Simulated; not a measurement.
**Two runs on KAg**

System: KAg (2 atoms in the cell).
Method of run A: DFT PBEsol, scalar-relativistic, plane waves, PAW, no spin polarisation.

The structure was made by a generator, so it may or may not be a known phase. Text and figures count atoms from 1; the logs count them from 0 in places.

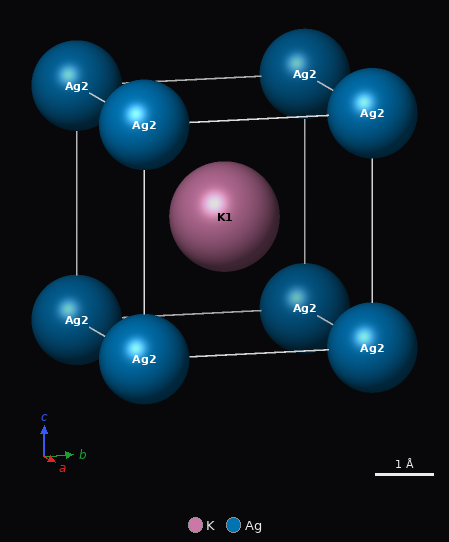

The input geometry (spheres-only view of the cell of the calculation, seen slightly off an axis; atoms are numbered from 1 in the order of the input).

Input, run A:
```yaml
crystal:
  lattice:
    - [4.1273822, 0.0, 0.0]
    - [0.0, 4.1273822, 0.0]
    - [0.0, 0.0, 4.1273822]
  atoms:
    - { symbol: K, position: [0.5, 0.5, 0.5] }
    - { symbol: Ag, position: [0.0, 0.0, 0.0] }
basis:
  ecutwfc: 420
kpoints:
  mp_grid: { grid: [14, 14, 14] }
  band_path:
    path:
      - [[0.0, 0.0, 0.0], [0.0, 0.5, 0.0], [0.5, 0.5, 0.0], [0.0, 0.0, 0.0], [0.5, 0.5, 0.5], [0.0, 0.5, 0.0]]
      - [[0.5, 0.5, 0.5], [0.5, 0.5, 0.0]]
    npoints: 14
hamiltonian:
  xc: pbesol
scf:
  occupations: { method: gaussian, width: 0.1 }
  n_extra_bands: 6
output:
  forces: true
  stress: true
  eigenvalues: true
  populations: true
  dos: { projected: true, de: 0.02, nscf_kmesh: { grid: [17, 17, 17] } }
  bader: true
```

Launched with:
```bash
dft run input.yaml --threads 1 --pin off --max-ram 3072MiB --backend cpu --events-out ev --progress --plain --runs-dir out
```

Hardware: 1 thread of Arm Neoverse V1, 24 GiB of memory available, shared host.

Output, shortened to warnings, some set-up lines, iterations and results (run A):
```
Basis set: ecut = 420 eV, 1357 PW (Γ), exchange–correlation on 60×60×60 points (8 copies of the dense FFT grid, shifted against one another)
Symmetry: 48 space group operations
k-points: 120 of 2744
Initial density: superposition of atomic densities (neutral atoms: chi_scale 0, normalization atom), corrected by the library's trained network
[...]
SCF iter   1: F=—  HF=-9037.800609 eV  |F-HF|=—  |Δ(HF+E_count)|=         —  Δρ=2.54e-3  dr2=3.36e-3  ethr=1.77e-3  ⟨swp⟩=5.2  Hψ=11304  notcnv=0  defer=3
SCF iter   2: F=—  HF=-9037.800184 eV  |F-HF|=—  |Δ(HF+E_count)|=   4.25e-4  Δρ=9.62e-4  dr2=4.11e-4  ethr=1.20e-5  ⟨swp⟩=2.4  Hψ=4680  notcnv=0  defer=5
SCF iter   3: F=—  HF=-9037.800133 eV  |F-HF|=—  |Δ(HF+E_count)|=   5.09e-5  Δρ=3.48e-4  dr2=7.58e-5  ethr=1.47e-6  ⟨swp⟩=2.0  Hψ=2914  notcnv=0  defer=5
SCF iter   4: F=—  HF=-9037.800120 eV  |F-HF|=—  |Δ(HF+E_count)|=   1.37e-5  Δρ=8.15e-5  dr2=1.07e-5  ethr=2.71e-7  ⟨swp⟩=2.0  Hψ=3388  notcnv=0  defer=5
SCF iter   5: F=—  HF=-9037.800116 eV  |F-HF|=—  |Δ(HF+E_count)|=   3.24e-6  Δρ=3.21e-5  dr2=9.20e-7  ethr=3.84e-8  ⟨swp⟩=2.6  Hψ=3086  notcnv=0  defer=5
SCF iter   6: F=-9037.800116 eV  HF=-9037.800116 eV  |F-HF|=1.66e-8  |Δ(HF+E_count)|=   3.71e-8  Δρ=7.47e-6  dr2=4.03e-8  ethr=3.57e-10  ⟨swp⟩=6.8  Hψ=11248  notcnv=0
SCF 1 converged in 6 iterations: F = -9037.800116 eV  dr2 = 4.03e-8
NSCF: frozen V_eff on 86 k-points
NSCF: frozen V_eff on 165 k-points
SCF converged after 6 iterations
Free energy (F): -9037.800116 eV
Harris-Foulkes:  -9037.800116 eV  (|F-HF|=1.66e-8)
Internal energy: -9037.798262 eV  (E = F + TS)
E sigma→0 (E₀):  -9037.799189 eV
Entropy (-TS):   -0.001854 eV (-0.927 meV/atom)
Fermi energy:    5.732450 eV
--- Per-component energies (eV) ---
  E_band       = -538.465641
  E_kinetic    = 781.980441
  E_local      = -4097.597912  (includes V_loc(G=0)·N_el)
  E_nonlocal   = 96.848543
  E_hartree    = 1759.919422
  E_xc         = -315.218740
  E_vxc        = -395.356177  (∫ρ·V_xc dr)
  E_paw        = -4598.105018  (= ΣΔE_a)
  E_vpaw       = -444.171666  (= ΣTr[D̂ρ^β])
  E_aug_tail   = 0.000289  (compensation charges beyond the density's cutoff)
  E_ewald      = -2666.055912
  E_core_change = 0.430624  (= ΣΔE_core)
  E_smearing   = -0.001854  (= −TS)
  E_closure    = 0.000000  (closes the sum)
  Σ components = -9037.800116   (vs F -9037.800116, Δ=0.00e0)
--- Forces (eV/Å), atoms counted from 1 ---
  atom   1  K      0.00000000     0.00000000     0.00000000
  atom   2  Ag     0.00000000    -0.00000000    -0.00000000
  max |Σ_I F_I| component: 1.16e-29 eV/Å
--- Stress (GPa, compression-positive) ---
       -1.138677       0.000000       0.000000
        0.000000      -1.138677       0.000000
       -0.000000       0.000000      -1.138677
  P = ⅓ Tr σ = -1.1387 GPa (-11.387 kbar)
--- Löwdin populations: 2 sites ---
  site symbol       q [e]
     0      K      8.5179
     1     Ag     19.4058
  spilling = 0.002725 (of n_electrons = 28.000000)
--- Bader charges: 2 sites ---
  site symbol  charge [e]  shift [e]
     0      K      0.7243     0.0000
     1     Ag     -0.7243     0.0000
  estimated error of the sums over rays = 8.5e-5 e
```

Run B used a changed input.

The two runs side by side:

| quantity | run A | run B |
| --- | --- | --- |
| outcome | converged | converged |
| free energy per atom (eV) | −4518.9001 | −4564.0831 |
| energy per atom, smearing taken to zero (eV) | −4518.8996 | −4564.0826 |
| gap on the mesh (eV) | 0.00 | 0.00 |
| pressure (GPa) | −1.14 | −0.01 |
| largest force (eV/Å) | 0.000 | 0.000 |
| SCF iterations | 6 | 6 |
| irreducible k-points | 120 | 120 |
| plane waves at Γ | 1357 | 1357 |
| wall time (shared host) | 23 s | 22 s |

What was changed in the input?

The change (lines with − go, lines with + come):
```diff
-  xc: pbesol
+  xc: pbe
```

The total energies belong to different methods, so their difference says nothing on which is more stable or more accurate. The pressure goes from −1.14 to −0.01 GPa. The functional changes from PBEsol to PBE. Along LDA, PBEsol, PBE and RPBE the binding weakens and the preferred volume grows, so the same cell is under more pressure with the later ones. The number of SCF iterations is the same.

Output, shortened to warnings, some set-up lines, iterations and results (run B):
```
Basis set: ecut = 420 eV, 1357 PW (Γ), exchange–correlation on 60×60×60 points (8 copies of the dense FFT grid, shifted against one another)
Symmetry: 48 space group operations
k-points: 120 of 2744
Initial density: superposition of atomic densities (neutral atoms: chi_scale 0, normalization atom), corrected by the library's trained network
[...]
SCF iter   1: F=—  HF=-9128.165786 eV  |F-HF|=—  |Δ(HF+E_count)|=         —  Δρ=1.65e-3  dr2=3.04e-3  ethr=1.77e-3  ⟨swp⟩=5.2  Hψ=11340  notcnv=0  defer=3
SCF iter   2: F=—  HF=-9128.165982 eV  |F-HF|=—  |Δ(HF+E_count)|=   1.96e-4  Δρ=6.07e-4  dr2=3.82e-4  ethr=1.09e-5  ⟨swp⟩=2.0  Hψ=4053  notcnv=0  defer=9
SCF iter   3: F=—  HF=-9128.166077 eV  |F-HF|=—  |Δ(HF+E_count)|=   9.54e-5  Δρ=3.41e-4  dr2=1.71e-4  ethr=1.36e-6  ⟨swp⟩=1.4  Hψ=2274  notcnv=0  defer=9
SCF iter   4: F=—  HF=-9128.166106 eV  |F-HF|=—  |Δ(HF+E_count)|=   2.90e-5  Δρ=1.05e-4  dr2=1.17e-5  ethr=6.09e-7  ⟨swp⟩=2.0  Hψ=2939  notcnv=0  defer=9
SCF iter   5: F=—  HF=-9128.166125 eV  |F-HF|=—  |Δ(HF+E_count)|=   1.84e-5  Δρ=3.70e-5  dr2=1.26e-6  ethr=4.18e-8  ⟨swp⟩=2.1  Hψ=3059  notcnv=0  defer=9
SCF iter   6: F=-9128.166125 eV  HF=-9128.166125 eV  |F-HF|=8.01e-9  |Δ(HF+E_count)|=   2.90e-7  Δρ=8.34e-6  dr2=8.96e-8  ethr=3.57e-10  ⟨swp⟩=6.8  Hψ=11610  notcnv=0
SCF 1 converged in 6 iterations: F = -9128.166125 eV  dr2 = 8.96e-8
NSCF: frozen V_eff on 86 k-points
NSCF: frozen V_eff on 165 k-points
SCF converged after 6 iterations
Free energy (F): -9128.166125 eV
Harris-Foulkes:  -9128.166125 eV  (|F-HF|=8.01e-9)
Internal energy: -9128.164289 eV  (E = F + TS)
E sigma→0 (E₀):  -9128.165207 eV
Entropy (-TS):   -0.001836 eV (-0.918 meV/atom)
Fermi energy:    5.915883 eV
--- Per-component energies (eV) ---
  E_band       = -536.584206
  E_kinetic    = 782.758448
  E_local      = -4096.552858  (includes V_loc(G=0)·N_el)
  E_nonlocal   = 93.028233
  E_hartree    = 1762.882721
  E_xc         = -318.936952
  E_vxc        = -398.088913  (∫ρ·V_xc dr)
  E_paw        = -4685.288278  (= ΣΔE_a)
  E_vpaw       = -443.499061  (= ΣTr[D̂ρ^β])
  E_aug_tail   = 0.000309  (compensation charges beyond the density's cutoff)
  E_ewald      = -2666.055912
  E_smearing   = -0.001836  (= −TS)
  E_closure    = 0.000000  (closes the sum)
  Σ components = -9128.166125   (vs F -9128.166125, Δ=0.00e0)
--- Forces (eV/Å), atoms counted from 1 ---
  atom   1  K      0.00000000    -0.00000000    -0.00000000
  atom   2  Ag    -0.00000000    -0.00000000    -0.00000000
  max |Σ_I F_I| component: 2.94e-29 eV/Å
--- Stress (GPa, compression-positive) ---
       -0.007161       0.000000      -0.000000
        0.000000      -0.007161       0.000000
        0.000000       0.000000      -0.007161
  P = ⅓ Tr σ = -0.0072 GPa (-0.072 kbar)
--- Löwdin populations: 2 sites ---
  site symbol       q [e]
     0      K      8.5131
     1     Ag     19.4122
  spilling = 0.002671 (of n_electrons = 28.000000)
--- Bader charges: 2 sites ---
  site symbol  charge [e]  shift [e]
     0      K      0.7259     0.0000
     1     Ag     -0.7259     0.0000
  estimated error of the sums over rays = 7.1e-5 e
```
